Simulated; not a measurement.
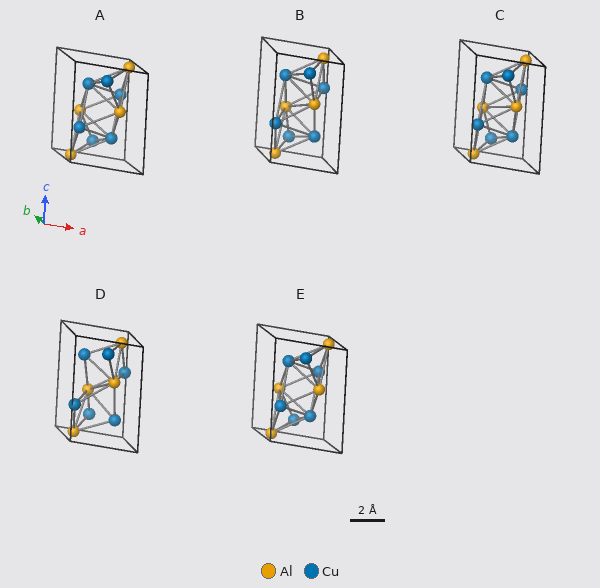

5 geometries from one relaxation of solid Al2Cu3 (a generated structure, set up in P1) (coarse preliminary run), in shuffled order. The picture is a ball-and-stick view of the cell of the calculation, reduced to other axes, seen slightly off an axis. Lengths and directions refer to the drawn axes.

Computed with DFT PBE, scalar-relativistic, plane waves, PAW. Set-up: plane-wave cutoff 420 eV; k-point mesh 6 × 6 × 4; occupations gaussian; smearing width 0.2 eV; no spin polarisation; cell and atoms relaxed; force threshold 0.025 eV/Å; at most 60 steps.

### Order the frames from highest to lowest energy.

D, B, C, E, A. They are steps 0, 2, 3, 4, 9, at +2.290 eV per cell of the calculation, +0.370 eV per cell of the calculation, +0.240 eV per cell of the calculation, +0.142 eV per cell of the calculation relative to the last. A Cu atom moves most relative to the cell: 0.52 Å along [−3 −2 1]. Largest moves by element: Cu 0.52 Å, Al 0.47 Å. The volume changes by +2.1 %, with a 4.162 → 4.515 Å (+8.5 %), b 5.001 → 5.063 Å (+1.2 %), c 7.042 → 6.809 Å (−3.3 %), α 105.8° → 108.0°, β 90.5° → 90.0°, γ 113.6° → 116.5°. Among the contacts that change: Al–Cu 2.811 → 3.631 Å, Al–Cu 2.836 → 3.631 Å, Cu–Cu 3.345 → 2.657 Å, Al–Cu 2.989 → 3.631 Å. New near contacts form, among them: Cu–Cu (3.35 → 2.66 Å). The space group (tolerance 0.01 Å) goes from P1 (No. 1) to C2/c (No. 15). Over 7 accepted moves (9 points after the start) the energy falls by 2.290 eV per cell of the calculation. Largest force component: 2.7 eV/Å at the start, 0.0029 eV/Å at the end. Pressure: 10.47 GPa at the start and 0.00 GPa at the end. At 2 points the geometry stayed and the basis and grid were re-selected for the new cell (energy shift of 5.8 meV per cell of the calculation at most each time). Cost: 6.8 min on 1 thread of Intel(R) Xeon(R) Gold 6455B (Sapphire Rapids), with other jobs on the host, peak memory 0.8 GiB.
